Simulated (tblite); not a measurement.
**C₇H₁₁O: geometry relaxation (part 2 of 2)**

C₇H₁₁O, multiplicity 2; GFN2-xTB geometry optimisation, gas phase (tblite 0.8.0). It belongs to a series of runs on one base structure; here: H removed from sp2 C.

## Trajectory as extended XYZ, continued
```
19
Properties=species:S:1:pos:R:3:forces:R:3 step=47 energy=-667.28277
C     3.0047   -0.0284   -0.3455   -0.0260  -0.0060   0.0100
C     1.8604    0.5744   -0.3337   -0.0100  -0.0120   0.0120
C     0.5324    0.5800   -0.9311    0.0150   0.0070  -0.0070
C    -0.5588    0.2948    0.1120    0.0110   0.0250  -0.0170
C    -0.4235    1.2163    1.3161   -0.0120  -0.0110   0.0010
C    -0.7656   -1.1932    0.4507    0.0370   0.0310   0.0120
C    -2.1764   -0.9824   -0.0972    0.0090   0.0090  -0.0080
O    -1.8773    0.3608   -0.4719    0.0050   0.0250   0.0020
H     3.8185    0.2728    0.3001   -0.0150  -0.0130  -0.0320
H     3.2430   -0.8731   -0.9981    0.0160  -0.0010  -0.0040
H     0.4495   -0.1676   -1.7369    0.0100   0.0360  -0.0070
H     0.3322    1.5602   -1.3753   -0.0180  -0.0040   0.0260
H     0.5489    1.0617    1.7798   -0.0160   0.0160  -0.0110
H    -1.2092    1.0043    2.0368   -0.0070   0.0010   0.0170
H    -0.5134    2.2549    1.0054    0.0180  -0.0340  -0.0180
H    -0.6967   -1.4502    1.5033    0.0020   0.0020   0.0200
H    -0.1465   -1.8663   -0.1364   -0.0020  -0.0390   0.0260
H    -2.4585   -1.5897   -0.9605   -0.0040  -0.0210  -0.0160
H    -2.9733   -1.0199    0.6515   -0.0140  -0.0090  -0.0060
19
Properties=species:S:1:pos:R:3:forces:R:3 step=50 energy=-667.28412
C     3.0055   -0.0303   -0.3517   -0.0050  -0.0390  -0.0020
C     1.8620    0.5733   -0.3286    0.0330  -0.0210  -0.0070
C     0.5353    0.5822   -0.9267    0.0020   0.0230  -0.0110
C    -0.5569    0.2936    0.1122   -0.0160   0.0110  -0.0010
C    -0.4285    1.2155    1.3151   -0.0050   0.0010   0.0270
C    -0.7657   -1.1919    0.4578   -0.0060  -0.0080  -0.0180
C    -2.1753   -0.9829   -0.0979    0.0210  -0.0130  -0.0030
O    -1.8736    0.3599   -0.4744   -0.0350  -0.0160  -0.0030
H     3.8277    0.2699    0.2825   -0.0080  -0.0010  -0.0020
H     3.2377   -0.8794   -1.0020   -0.0050   0.0170  -0.0040
H     0.4527   -0.1523   -1.7432    0.0090  -0.0140   0.0020
H     0.3379    1.5658   -1.3627   -0.0300   0.0350   0.0210
H     0.5415    1.0639    1.7824    0.0190   0.0090   0.0060
H    -1.2155    1.0037    2.0345   -0.0110   0.0030   0.0060
H    -0.5175    2.2523    1.0016    0.0070   0.0030  -0.0180
H    -0.7000   -1.4443    1.5125   -0.0010   0.0120  -0.0060
H    -0.1515   -1.8729   -0.1255    0.0230  -0.0210   0.0330
H    -2.4475   -1.5942   -0.9634   -0.0090   0.0130   0.0260
H    -2.9780   -1.0227    0.6466    0.0170   0.0070  -0.0450
19
Properties=species:S:1:pos:R:3:forces:R:3 step=54 energy=-667.28537
C     3.0067   -0.0375   -0.3569   -0.0010   0.0090  -0.0060
C     1.8668    0.5727   -0.3239   -0.0260   0.0040  -0.0270
C     0.5384    0.5878   -0.9217   -0.0110   0.0010   0.0080
C    -0.5575    0.2935    0.1129    0.0110  -0.0100   0.0060
C    -0.4340    1.2159    1.3166    0.0100   0.0070  -0.0130
C    -0.7657   -1.1916    0.4623    0.0100  -0.0040   0.0070
C    -2.1716   -0.9855   -0.1004   -0.0090  -0.0080  -0.0120
O    -1.8736    0.3573   -0.4771    0.0260  -0.0040  -0.0040
H     3.8378    0.2638    0.2646   -0.0100  -0.0180   0.0150
H     3.2276   -0.8846   -1.0114    0.0070  -0.0180  -0.0170
H     0.4593   -0.1416   -1.7442   -0.0040   0.0140   0.0180
H     0.3373    1.5762   -1.3469    0.0000   0.0020   0.0090
H     0.5366    1.0680    1.7848   -0.0030   0.0020   0.0090
H    -1.2234    1.0038    2.0337    0.0080   0.0180  -0.0030
H    -0.5213    2.2509    0.9958   -0.0100   0.0060   0.0140
H    -0.7043   -1.4353    1.5192   -0.0140   0.0100   0.0070
H    -0.1491   -1.8813   -0.1081    0.0270   0.0080   0.0030
H    -2.4388   -1.5986   -0.9642   -0.0060  -0.0160  -0.0340
H    -2.9811   -1.0246    0.6341   -0.0060  -0.0030   0.0200
19
Properties=species:S:1:pos:R:3:forces:R:3 step=57 energy=-667.28604
C     3.0046   -0.0408   -0.3590   -0.0070  -0.0010  -0.0190
C     1.8651    0.5707   -0.3259    0.0280   0.0000   0.0070
C     0.5358    0.5921   -0.9201    0.0220  -0.0030  -0.0060
C    -0.5583    0.2917    0.1133    0.0090   0.0150  -0.0030
C    -0.4326    1.2168    1.3150   -0.0090   0.0020   0.0060
C    -0.7655   -1.1928    0.4645    0.0070   0.0100   0.0070
C    -2.1709   -0.9902   -0.1033    0.0070   0.0000  -0.0050
O    -1.8729    0.3532   -0.4791    0.0000   0.0050  -0.0040
H     3.8358    0.2576    0.2648   -0.0250  -0.0200   0.0040
H     3.2269   -0.8868   -1.0164   -0.0030   0.0070   0.0020
H     0.4596   -0.1325   -1.7461   -0.0300   0.0110  -0.0090
H     0.3359    1.5851   -1.3361   -0.0040  -0.0220  -0.0010
H     0.5385    1.0670    1.7825   -0.0130   0.0130   0.0010
H    -1.2210    1.0089    2.0343    0.0010   0.0050   0.0020
H    -0.5207    2.2516    0.9937    0.0050   0.0010   0.0070
H    -0.7089   -1.4269    1.5234   -0.0140  -0.0170   0.0180
H    -0.1430   -1.8840   -0.0979    0.0120   0.0130   0.0000
H    -2.4357   -1.6037   -0.9685    0.0050  -0.0040  -0.0090
H    -2.9824   -1.0278    0.6300    0.0090  -0.0160   0.0020
19
Properties=species:S:1:pos:R:3:forces:R:3 step=61 energy=-667.28690
C     3.0046   -0.0467   -0.3703    0.0060  -0.0100   0.0180
C     1.8711    0.5742   -0.3252   -0.0280  -0.0110  -0.0050
C     0.5400    0.5961   -0.9144   -0.0300  -0.0040   0.0000
C    -0.5555    0.2923    0.1169   -0.0170  -0.0010   0.0130
C    -0.4379    1.2204    1.3169   -0.0030   0.0120   0.0060
C    -0.7631   -1.1921    0.4706   -0.0010   0.0030   0.0040
C    -2.1653   -0.9944   -0.1095    0.0190   0.0030   0.0060
O    -1.8672    0.3498   -0.4836   -0.0030  -0.0010   0.0050
H     3.8379    0.2403    0.2542    0.0200  -0.0110   0.0080
H     3.2153   -0.8925   -1.0302    0.0010  -0.0030  -0.0160
H     0.4590   -0.1230   -1.7439   -0.0110  -0.0120  -0.0150
H     0.3330    1.5887   -1.3250    0.0110   0.0190  -0.0160
H     0.5309    1.0759    1.7897    0.0060   0.0010   0.0030
H    -1.2278    1.0139    2.0341   -0.0160  -0.0090   0.0080
H    -0.5268    2.2543    0.9941    0.0020   0.0130  -0.0060
H    -0.7199   -1.4225    1.5321    0.0000  -0.0080  -0.0180
H    -0.1313   -1.8833   -0.0820   -0.0050   0.0170   0.0060
H    -2.4269   -1.6084   -0.9767    0.0310   0.0110   0.0210
H    -2.9800   -1.0339    0.6213    0.0180  -0.0090  -0.0210
19
Properties=species:S:1:pos:R:3:forces:R:3 step=64 energy=-667.28766
C     3.0047   -0.0539   -0.3774   -0.0090  -0.0130   0.0200
C     1.8730    0.5703   -0.3270   -0.0520  -0.0190  -0.0040
C     0.5389    0.5991   -0.9109   -0.0020   0.0080  -0.0120
C    -0.5560    0.2941    0.1213    0.0100   0.0210  -0.0090
C    -0.4432    1.2253    1.3195    0.0010   0.0060   0.0000
C    -0.7609   -1.1900    0.4769    0.0200   0.0150  -0.0010
C    -2.1573   -0.9982   -0.1140   -0.0130   0.0040  -0.0020
O    -1.8642    0.3465   -0.4869   -0.0060   0.0200   0.0210
H     3.8406    0.2248    0.2475    0.0120  -0.0060   0.0000
H     3.2090   -0.8974   -1.0421    0.0080  -0.0060  -0.0180
H     0.4505   -0.1137   -1.7468   -0.0010   0.0040   0.0210
H     0.3342    1.5960   -1.3146    0.0130  -0.0030  -0.0090
H     0.5252    1.0819    1.7940   -0.0060   0.0010   0.0060
H    -1.2352    1.0178    2.0350    0.0020   0.0080  -0.0050
H    -0.5303    2.2587    0.9934   -0.0090   0.0000   0.0050
H    -0.7297   -1.4196    1.5381    0.0160  -0.0020   0.0120
H    -0.1205   -1.8783   -0.0671    0.0110  -0.0100  -0.0150
H    -2.4135   -1.6123   -0.9803    0.0340  -0.0250  -0.0330
H    -2.9751   -1.0418    0.6105   -0.0290  -0.0040   0.0230
19
Properties=species:S:1:pos:R:3:forces:R:3 step=68 energy=-667.28925
C     2.9955   -0.0715   -0.3796   -0.0210  -0.0080  -0.0260
C     1.8635    0.5538   -0.3310    0.0750  -0.0240   0.0200
C     0.5308    0.6074   -0.9127    0.0100  -0.0070   0.0190
C    -0.5583    0.3020    0.1256   -0.0180  -0.0150   0.0020
C    -0.4453    1.2357    1.3211    0.0050  -0.0030  -0.0070
C    -0.7527   -1.1834    0.4858   -0.0170  -0.0110  -0.0140
C    -2.1461   -1.0060   -0.1204    0.0030  -0.0150   0.0100
O    -1.8664    0.3451   -0.4821   -0.0280  -0.0120   0.0250
H     3.8309    0.1926    0.2556   -0.0570  -0.0090  -0.0190
H     3.2078   -0.8994   -1.0643   -0.0080   0.0230   0.0170
H     0.4268   -0.0951   -1.7546    0.0040  -0.0140   0.0090
H     0.3359    1.6108   -1.3047    0.0170  -0.0030  -0.0010
H     0.5227    1.0898    1.7954   -0.0010   0.0080   0.0090
H    -1.2374    1.0293    2.0370    0.0030   0.0200  -0.0110
H    -0.5293    2.2682    0.9918   -0.0170   0.0070   0.0170
H    -0.7394   -1.4142    1.5484    0.0470   0.0420  -0.0230
H    -0.0988   -1.8700   -0.0463   -0.0100   0.0160  -0.0050
H    -2.3791   -1.6233   -0.9933    0.0130   0.0250   0.0140
H    -2.9708   -1.0626    0.5976   -0.0010  -0.0200  -0.0350
19
Properties=species:S:1:pos:R:3:forces:R:3 step=72 energy=-667.29325
C     2.9752   -0.1204   -0.4085    0.0230   0.0360  -0.0250
C     1.8624    0.5325   -0.3161   -0.0570  -0.0110  -0.0230
C     0.5280    0.6235   -0.8937   -0.0220  -0.0110   0.0060
C    -0.5638    0.3203    0.1434   -0.0080   0.0020   0.0080
C    -0.4661    1.2647    1.3312   -0.0200   0.0140   0.0080
C    -0.7346   -1.1668    0.5075    0.0150   0.0110   0.0270
C    -2.1129   -1.0275   -0.1399    0.0220   0.0030   0.0060
O    -1.8716    0.3398   -0.4675    0.0220  -0.0140  -0.0200
H     3.8255    0.0903    0.2232   -0.0110   0.0080   0.0360
H     3.1601   -0.9088   -1.1415   -0.0080  -0.0490  -0.0300
H     0.4040   -0.0708   -1.7408    0.0350  -0.0040   0.0180
H     0.3489    1.6324   -1.2788    0.0370   0.0000   0.0250
H     0.4957    1.1280    1.8209    0.0010   0.0170  -0.0170
H    -1.2655    1.0632    2.0384   -0.0260  -0.0320   0.0310
H    -0.5605    2.2953    0.9993    0.0320   0.0070  -0.0250
H    -0.7486   -1.3826    1.5721    0.0330   0.0260   0.0210
H    -0.0430   -1.8423    0.0091   -0.0400   0.0200  -0.0180
H    -2.2782   -1.6417   -1.0306   -0.0480   0.0490   0.0110
H    -2.9649   -1.1199    0.5412    0.0210  -0.0730  -0.0400
19
Properties=species:S:1:pos:R:3:forces:R:3 step=75 energy=-667.29632
C     2.9484   -0.1847   -0.4577   -0.0090   0.0040   0.0060
C     1.8537    0.4901   -0.3062    0.0150  -0.0720  -0.0450
C     0.5182    0.6462   -0.8684    0.0360   0.0230  -0.0100
C    -0.5738    0.3444    0.1696    0.0150   0.0280  -0.0240
C    -0.4982    1.3062    1.3460   -0.0200  -0.0040  -0.0050
C    -0.7091   -1.1417    0.5463   -0.0090   0.0100  -0.0030
C    -2.0599   -1.0601   -0.1661   -0.0230   0.0060  -0.0010
O    -1.8744    0.3250   -0.4545   -0.0100  -0.0020   0.0000
H     3.8063   -0.0507    0.1869   -0.0390   0.0150  -0.0160
H     3.1035   -0.9294   -1.2459   -0.0210   0.0300   0.0280
H     0.3666   -0.0203   -1.7343    0.0240   0.0080   0.0480
H     0.3763    1.6716   -1.2244    0.0140  -0.0110   0.0270
H     0.4594    1.1813    1.8485   -0.0240   0.0090  -0.0200
H    -1.3066    1.1080    2.0461    0.0170  -0.0200  -0.0030
H    -0.5915    2.3331    1.0015    0.0140  -0.0070  -0.0260
H    -0.7621   -1.3300    1.6141   -0.0040  -0.0200   0.0320
H     0.0264   -1.8013    0.0927   -0.0180   0.0060  -0.0060
H    -2.1449   -1.6605   -1.0774   -0.0050   0.0370  -0.0140
H    -2.9484   -1.2180    0.4523    0.0450  -0.0390   0.0300
19
Properties=species:S:1:pos:R:3:forces:R:3 step=79 energy=-667.29769
C     2.9522   -0.1727   -0.4450   -0.0110  -0.0040   0.0050
C     1.8487    0.4891   -0.3112    0.0290  -0.0040   0.0100
C     0.5170    0.6414   -0.8770   -0.0060  -0.0020   0.0060
C    -0.5742    0.3420    0.1618   -0.0080  -0.0040   0.0080
C    -0.4896    1.2986    1.3404    0.0020   0.0040  -0.0010
C    -0.7135   -1.1444    0.5377   -0.0030  -0.0040  -0.0070
C    -2.0721   -1.0533   -0.1587   -0.0020  -0.0010   0.0040
O    -1.8796    0.3294   -0.4528   -0.0040   0.0000   0.0090
H     3.7980   -0.0179    0.2095    0.0000  -0.0050  -0.0110
H     3.1227   -0.9236   -1.2223    0.0050   0.0060   0.0070
H     0.3692   -0.0312   -1.7364    0.0030  -0.0060  -0.0120
H     0.3754    1.6646   -1.2361    0.0050   0.0120   0.0050
H     0.4703    1.1686    1.8357    0.0020   0.0070  -0.0060
H    -1.2921    1.0978    2.0459   -0.0020   0.0030  -0.0060
H    -0.5782    2.3262    0.9977   -0.0100   0.0020  -0.0080
H    -0.7510   -1.3390    1.6064   -0.0080  -0.0030  -0.0180
H     0.0095   -1.8066    0.0685    0.0010   0.0020   0.0060
H    -2.1730   -1.6508   -1.0700   -0.0090   0.0130  -0.0040
H    -2.9497   -1.2091    0.4749    0.0160  -0.0140   0.0140
19
Properties=species:S:1:pos:R:3:forces:R:3 step=82 energy=-667.29796
C     2.9518   -0.1763   -0.4474    0.0040   0.0080   0.0120
C     1.8510    0.4888   -0.3088   -0.0160  -0.0050   0.0010
C     0.5179    0.6417   -0.8740    0.0100   0.0000  -0.0080
C    -0.5748    0.3430    0.1637    0.0060  -0.0010  -0.0090
C    -0.4925    1.3008    1.3411    0.0010   0.0020  -0.0030
C    -0.7126   -1.1435    0.5377   -0.0030  -0.0080  -0.0060
C    -2.0706   -1.0538   -0.1599    0.0010  -0.0050   0.0030
O    -1.8802    0.3299   -0.4511   -0.0060  -0.0040   0.0160
H     3.8004   -0.0230    0.2039    0.0020  -0.0090  -0.0080
H     3.1190   -0.9251   -1.2270    0.0030  -0.0010   0.0020
H     0.3718   -0.0332   -1.7330    0.0000   0.0220   0.0040
H     0.3779    1.6658   -1.2331    0.0040  -0.0130   0.0030
H     0.4672    1.1737    1.8374    0.0020   0.0070  -0.0030
H    -1.2959    1.0985    2.0450   -0.0010   0.0060   0.0020
H    -0.5833    2.3276    0.9963   -0.0100   0.0010  -0.0040
H    -0.7519   -1.3385    1.6061   -0.0110  -0.0070  -0.0070
H     0.0126   -1.8044    0.0707    0.0040  -0.0010  -0.0030
H    -2.1715   -1.6471   -1.0742   -0.0040   0.0050   0.0100
H    -2.9461   -1.2156    0.4757    0.0110   0.0020  -0.0030
19
Properties=species:S:1:pos:R:3:forces:R:3 step=86 energy=-667.29819
C     2.9483   -0.1859   -0.4517    0.0010   0.0020  -0.0040
C     1.8487    0.4803   -0.3082    0.0040  -0.0070   0.0040
C     0.5168    0.6452   -0.8718   -0.0050   0.0000   0.0080
C    -0.5760    0.3454    0.1662   -0.0040  -0.0020   0.0040
C    -0.4959    1.3066    1.3412   -0.0010  -0.0010  -0.0020
C    -0.7094   -1.1416    0.5414    0.0050  -0.0010   0.0010
C    -2.0639   -1.0587   -0.1626    0.0020   0.0020   0.0010
O    -1.8827    0.3278   -0.4457    0.0010   0.0010  -0.0020
H     3.7978   -0.0418    0.1999    0.0010   0.0000   0.0060
H     3.1156   -0.9275   -1.2383   -0.0060  -0.0010  -0.0010
H     0.3648   -0.0203   -1.7362    0.0010   0.0010  -0.0030
H     0.3835    1.6726   -1.2225    0.0010   0.0040   0.0000
H     0.4635    1.1826    1.8387    0.0010   0.0090  -0.0030
H    -1.3001    1.1058    2.0449    0.0040   0.0010   0.0020
H    -0.5891    2.3323    0.9932   -0.0050  -0.0030  -0.0030
H    -0.7584   -1.3343    1.6096    0.0040  -0.0040   0.0010
H     0.0226   -1.8006    0.0825    0.0030  -0.0010  -0.0070
H    -2.1560   -1.6475   -1.0802   -0.0040  -0.0040   0.0010
H    -2.9400   -1.2311    0.4686   -0.0050   0.0040  -0.0020
```

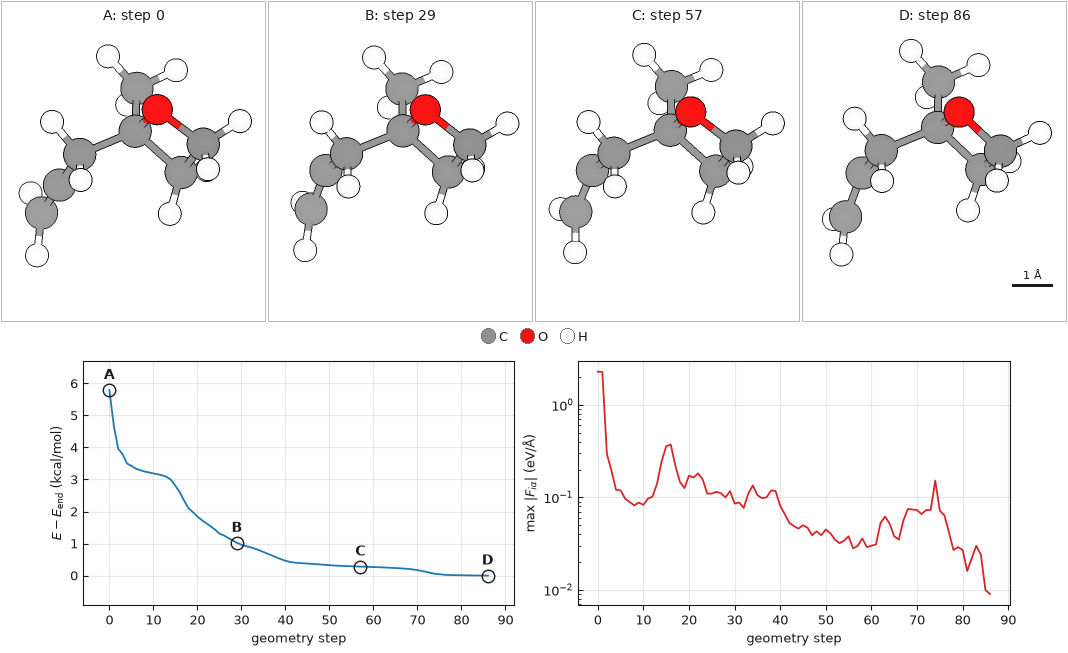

*Frames of the relaxation (ball-and-stick view, seen at a tilt) above the curves, on which the letters mark them (steps are counted from 0).*

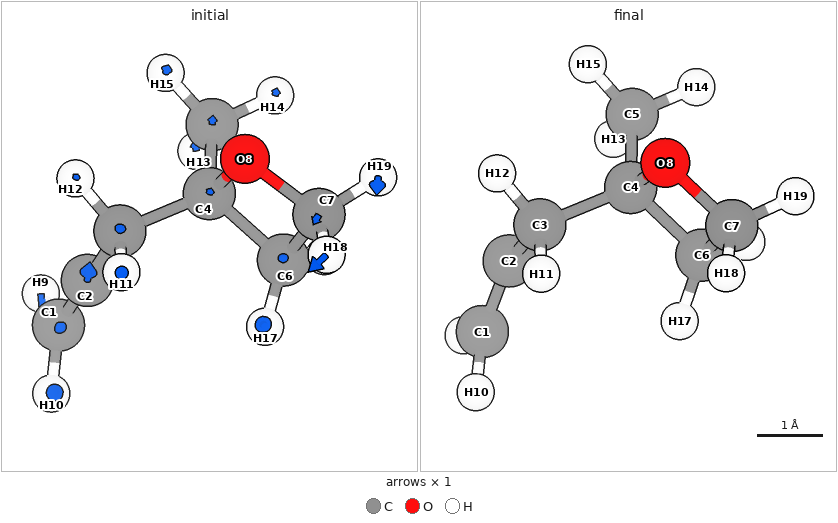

*Before (left) and after (right) the relaxation, at one scale (ball-and-stick view, seen at a tilt). The blue arrows give the displacements, at true length.*

The largest move after the best rigid fit is that of H10, 0.67 Å. By element the largest moves are H 0.67 Å, C 0.41 Å, O 0.07 Å. Distances before and after: C1–C2 1.316 → 1.294 Å, C5–H15 1.107 → 1.087 Å, C1–H10 1.075 → 1.094 Å, C7–O8 1.445 → 1.427 Å. Among the angles that change: C1–C2–C3 179.6° → 142.5°, H9–C1–H10 119.1° → 113.8°, C2–C1–H10 120.3° → 124.0°. The energy falls by 5.79 kcal/mol in 86 geometry steps. The largest force component goes from 2.3 to 0.009 eV/Å. (Atoms are counted from 1 in the order of the input.)

The run was set up as follows.

## Input
```
{"job": {"kind": "relax", "xc": "GFN2-xTB", "basis": "xTB"}, "charge": 0, "multiplicity": 2}
C      3.076400    -0.053600    -0.298400
C      1.844200     0.245000    -0.649600
C      0.477400     0.569300    -1.031300
C     -0.541300     0.285500     0.074100
C     -0.392500     1.186300     1.307000
C     -0.767000    -1.214600     0.409200
C     -2.196000    -0.968500    -0.043800
O     -1.893500     0.390500    -0.432200
H      3.594400     0.535200     0.449700
H      3.587600    -0.878300    -0.760200
H      0.207000    -0.002500    -1.935300
H      0.409900     1.628100    -1.314900
H      0.551900     1.008900     1.826000
H     -1.192800     1.019800     2.020600
H     -0.428000     2.251500     1.008700
H     -0.656900    -1.491900     1.475800
H     -0.212200    -1.923400    -0.207500
H     -2.528900    -1.582000    -0.888600
H     -2.949400    -0.996000     0.759600
```

The first line tells a small driver script what to run in tblite; the rest is the geometry in Å.

Launched with:
```bash
OMP_NUM_THREADS=1 python <driver script> task.json out
```

## Summary

```tsv
quantity	value
outcome	converged
total energy	−667.2982 eV
hardware	1 CPU thread, shared host
peak memory	0.18 GiB
```

Timing: the GFN2-xTB geometry optimisation behind this (19 atoms in its input) took 0.45 s of wall time on one thread of Arm Neoverse V2. The machine was shared with other jobs, which can slow a run.
